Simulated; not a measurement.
BNH$_{5}$OCl: several calculations on one system

Part 1: Relaxation

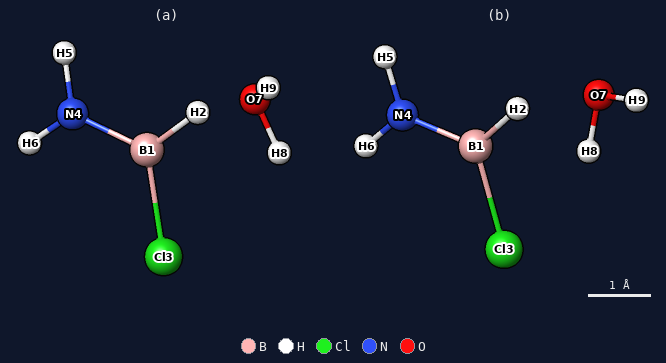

The structure of BNH$_{5}$OCl before (left) and after (right) a relaxation, at one scale.

Style: ball-and-stick. Shown at a tilt.

The run was meant to prepare an end point of a later path (reaction) calculation, from a guessed geometry; whether the relaxed structure still is that end point isn't judged here.

These are results of an electronic-structure code, RKS PBE0-D4/6-31G*, not measurements. Set-up: no spin polarisation; force threshold 0.03 eV/Å; at most 50 steps.

Q: Summarise the run.

A: The energy falls by 2.21 kcal/mol in 13 accepted moves (17 points after the start). The largest force component goes from 0.93 to 0.027 eV/Å. The line search rejected the trial steps at points 2, 7, 10, 12 of the run, counted from 0. H9 moves most after the best rigid fit: 0.64 Å. Largest moves by element: H 0.64 Å, O 0.19 Å, Cl 0.17 Å, B 0.15 Å, N 0.06 Å. Near-neighbour distances that change, for instance: O7–H9 0.985 → 0.966 Å, B1–Cl3 1.783 → 1.791 Å. Cost: 58 s on 1 thread of Arm Neoverse V2, on a shared host, peak memory 0.17 GiB.

Part 2: Relaxation

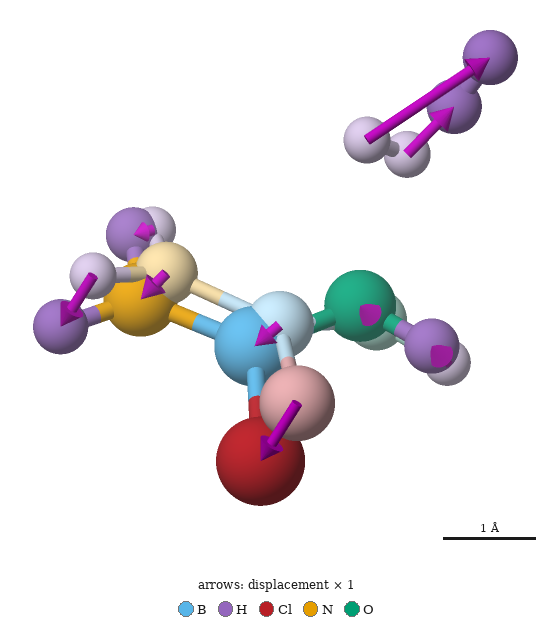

A relaxation of BNH$_{5}$OCl. The starting structure is drawn faded, the final one solid; purple arrows show the displacements, at their true length. The two geometries are superimposed by the best rigid fit.

Style: ball-and-stick. Shown face on.

The run was meant to prepare an end point of a later path (reaction) calculation, from a guessed geometry; whether the relaxed structure still is that end point isn't judged here.

All numbers below come from an electronic-structure code, RKS PBE0-D4/6-31G*. (no spin polarisation; force threshold 0.03 eV/Å; at most 50 steps)

Question: Which element moves most?

Answer: Hydrogen: up to 1.62 Å, against 0.80 Å for chlorine.

Question: What did the optimiser do to the structure, and how much energy did it gain?

Answer: An H atom moves most after the best rigid fit: 1.62 Å. Largest moves by element: H 1.62 Å, Cl 0.80 Å, N 0.40 Å, O 0.39 Å, B 0.36 Å. Some distances before and after: H–H 0.710 → 0.745 Å, B–O 1.385 → 1.364 Å. After 21 accepted moves (24 points after the start) the energy has fallen by 5.04 kcal/mol. The largest force component goes from 1.5 to 0.029 eV/Å. The line search rejected the trial steps at points 5, 8, 20 of the run, counted from 0. The forces were under the threshold at step 18 (counted from 0), but the run went on from there. Cost: 68 s on 1 thread of Arm Neoverse V2 (shared host), peak memory 0.17 GiB.

Limits of the set-up: the start holds two separate molecules, 2.2 Å apart at their closest, whose relative position is a soft coordinate.

Part 3: Path

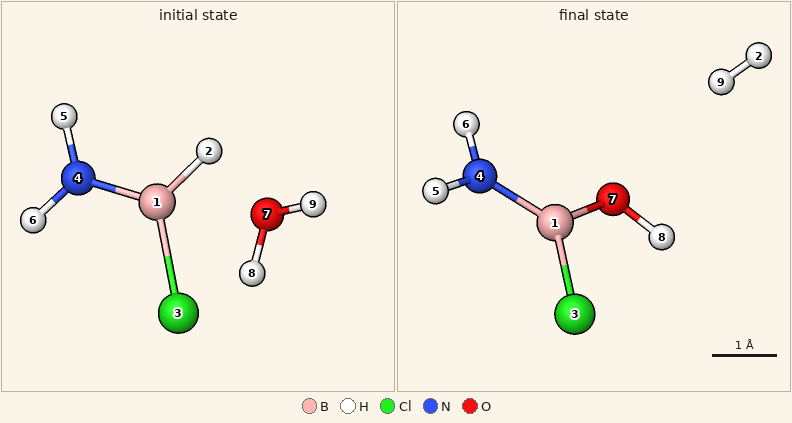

The two relaxed end points of a path for BNH$_{5}$OCl, made up at the start of BNH3Cl and H₂O. Style: ball-and-stick. Shown at a tilt.

These are results of RKS PBE0-D4/6-31G*, not measurements.

Set-up: 5 movable images; climbing image; force threshold 0.03 eV/Å; iteration limit 60.

Start:
```xyz
9

B    -0.1734   -0.3576   -0.1088
H    -0.2546   -0.9010    0.9486
Cl    1.4496    0.1082   -0.7065
N    -1.2699   -0.1768   -0.9337
H    -2.2037   -0.4012   -0.6264
H    -1.2238    0.2781   -1.8334
O    -0.0688    1.9841    1.5351
H     0.5962    2.1707    0.8587
H     0.4069    1.4263    2.1646
```

End:
```xyz
9

B    -0.0772    0.5971   -0.6569
H     0.0049    0.0422    3.4262
Cl    1.4669    0.1292   -1.4451
N    -1.2760    0.0881   -1.1576
H    -1.3234   -0.5374   -1.9445
H    -2.1631    0.3270   -0.7422
O    -0.0701    1.4393    0.4157
H     0.8222    1.7167    0.6518
H    -0.1257    0.3284    2.7506
```

Question: Predict the minimum-energy path and its barrier.

Answer: The energy climbs by 134.1 kJ/mol to image 2 and then falls by 231.2 kJ/mol, so the end point sits at −97.1 kJ/mol. Breaking: B1–H2 (1.19 → 1.39 at the top → 4.12 Å), O7–H9 (0.97 → 1.22 at the top → 2.59 Å). Forming: B1–O7 (2.86 → 1.57 at the top → 1.36 Å), H2–H9 (2.71 → 1.07 at the top → 0.75 Å). The band is converged. At the top, the vibrational analysis gives one imaginary mode (1471i cm⁻¹), as a transition state must have.

Energies of the converged images:

```json
{"image": "0", "path (Å)": "0.00", "E (kJ/mol)": "0.0"}
{"image": "1", "path (Å)": "1.70", "E (kJ/mol)": "31.2"}
{"image": "2", "path (Å)": "3.41", "E (kJ/mol)": "134.1"}
{"image": "3", "path (Å)": "4.31", "E (kJ/mol)": "-64.7"}
{"image": "4", "path (Å)": "5.22", "E (kJ/mol)": "-94.6"}
{"image": "5", "path (Å)": "6.13", "E (kJ/mol)": "-96.6"}
{"image": "6", "path (Å)": "7.04", "E (kJ/mol)": "-97.1"}
```

The geometry at the top of the path:

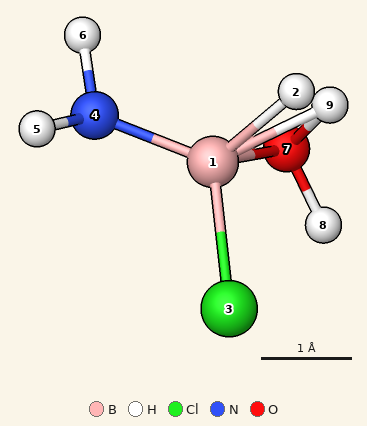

Limits of the set-up: the start holds two separate molecules, 2.7 Å apart at their closest, whose relative position is a soft coordinate.

Cost: 9.6 min on 1 thread of Arm Neoverse V2, on a shared host, peak memory 0.17 GiB.
